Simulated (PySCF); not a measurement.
**C5H15BOSi: density, localisation and related maps**

Input file:

```
{"job": {"kind": "nmr", "xc": "PBE0", "basis": "pcSseg-1"}, "charge": 0, "multiplicity": 1}
B     -1.309222    -0.685053     1.184232
C     -1.148382    -0.173073    -0.243604
C     -1.276068    -1.166208    -1.394120
O     -1.700290     1.074470    -0.706890
C     -2.547140     1.769225     0.160668
Si     0.690592     0.489968    -0.137730
C      2.022141    -0.760660     0.390674
C      3.424762    -0.176172     0.277193
H     -1.032594    -1.803965     1.389624
H     -1.634594    -0.003590     2.077347
H     -0.672849    -2.049261    -1.203992
H     -0.961615    -0.708157    -2.329547
H     -2.315264    -1.474805    -1.503809
H     -3.372077     1.134822     0.504805
H     -2.943839     2.609012    -0.411049
H     -2.012712     2.154205     1.035996
H      0.695074     1.652954     0.759134
H      0.939948     0.961015    -1.505216
H      1.853442    -1.082592     1.420075
H      1.966457    -1.660990    -0.223968
H      3.523956     0.697410     0.915595
H      3.626791     0.131989    -0.745177
H      4.178730    -0.903560     0.572779
```

Command:

```sh
OMP_NUM_THREADS=1 python probes_run.py task.json out
```

Geometry: GFN2-xTB.

Level of theory: PBE0/pcSseg-1, SCF density, gas phase, non-relativistic (PySCF 2.14.0).

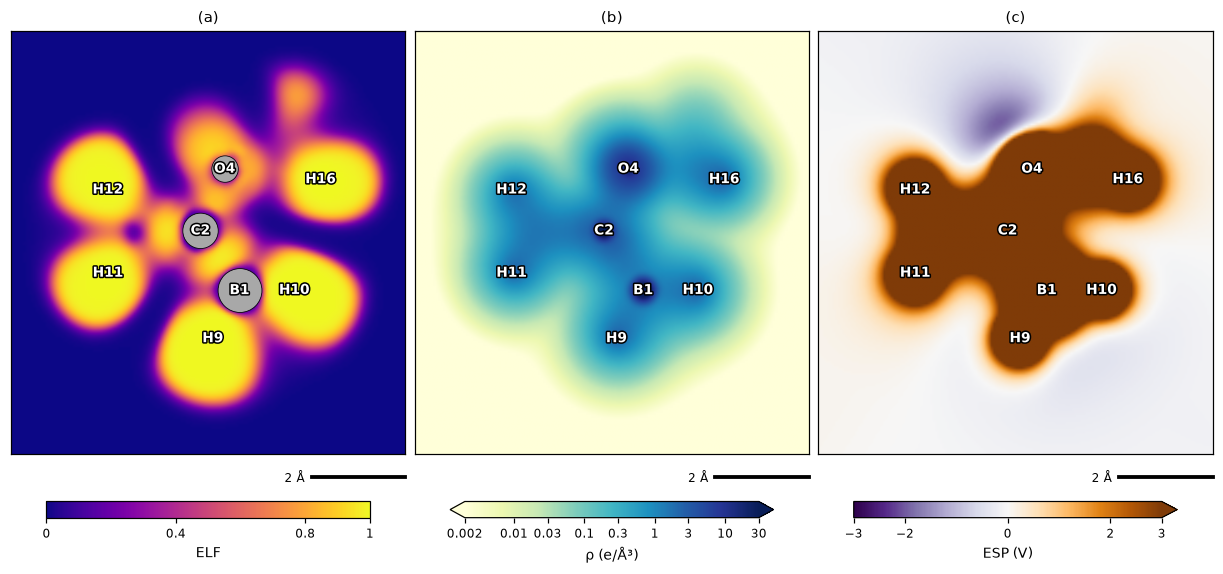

Figure 1. (a) electron localisation function; (b) total electron density; (c) molecular electrostatic potential on the plane of atoms H9, B1 and H10. Grey discs cover the atomic cores in the ELF map.

**What do the fields say about this system?**

The section cuts through B, C, O and H sites.
C–B (1.53 Å): ρ is about 1.5 e/Å³ halfway; the ELF peaks at about 0.95 between the atoms, as expected for a covalent bond.
C–O (1.44 Å): ρ at the midpoint is about 1.9 e/Å³, with its minimum of 1.6 e/Å³ about 0.5 Å from C; the ELF peaks at about 0.85 between the atoms (a polar covalent bond).
The ELF also peaks beside O4, away from the bonds: lone-pair regions.
In this plane, outside the dense part of the molecule, the potential is most negative (−2.0 V) near O4.

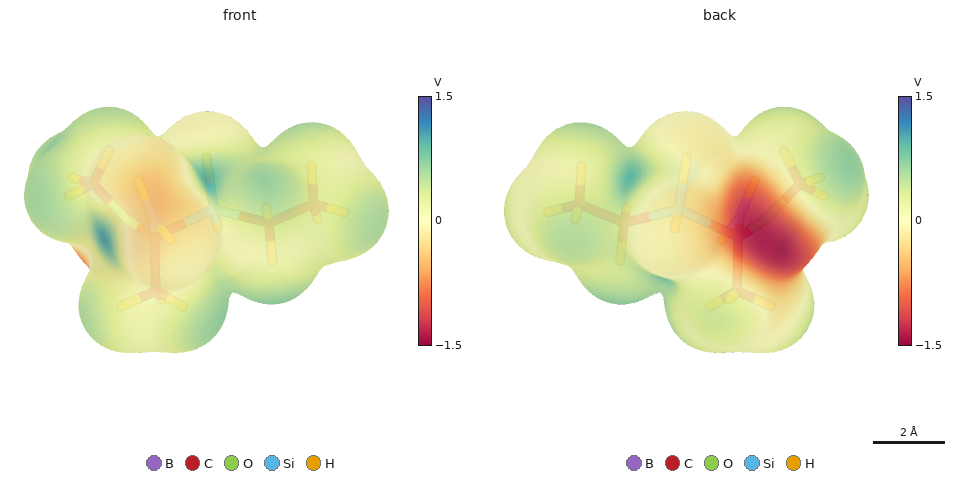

Figure 2. The molecular electrostatic potential painted on the density surface at 0.002 e/bohr³, seen from the front and from behind; red is negative and blue positive.

**Describe the electrostatic potential map.**

The most negative region (about −1.4 V) lies over O4, the most positive (about +0.9 V) over B1 and Si6. O4 is a likely acceptor of a hydrogen bond.

The PBE0/pcSseg-1 NMR shielding run behind this (23 atoms in its input) took 2.8 min of wall time on one thread of Intel Xeon at 2.5 GHz, with a peak memory of 1 GiB. The host was shared with other jobs, which can slow a run.
